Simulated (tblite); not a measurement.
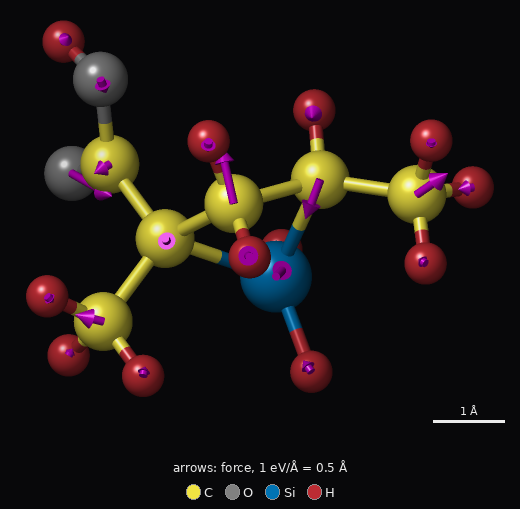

Starting geometry of C₆H₁₂O₂Si with the computed forces as purple arrows. A ball-and-stick model, seen at a tilt.

Level of theory: tblite, GFN2-xTB geometry optimisation, gas phase. 

What follows when this structure is relaxed?

It isn't relaxed: the largest force vector, on an O atom, is 2.03 eV/Å. The final displacements have little in common with the starting forces (cosine between the two patterns 0.21). The atom that moves furthest after the best rigid fit is an O atom (1.08 Å). By element the largest moves are O 1.08 Å, H 0.70 Å, Si 0.33 Å, C 0.25 Å. Some distances before and after: C–C 1.553 → 1.478 Å, H–Si 1.488 → 1.459 Å, C–C 1.569 → 1.545 Å, C–O 1.228 → 1.207 Å. Bond angles that change, for instance: C–C–Si 113.1° → 118.7°, C–Si–H 113.6° → 118.7°, C–C–C 118.9° → 114.0°. Among other motions, torsion angles change about C–C by about 50°. Over 104 geometry steps the energy falls by 0.583 eV.

The GFN2-xTB geometry optimisation behind this (21 atoms in its input) needed 0.93 s (wall time) on one thread of Arm Neoverse V1, with a peak memory of 0.18 GiB. The host was shared with other jobs, which can slow a run.
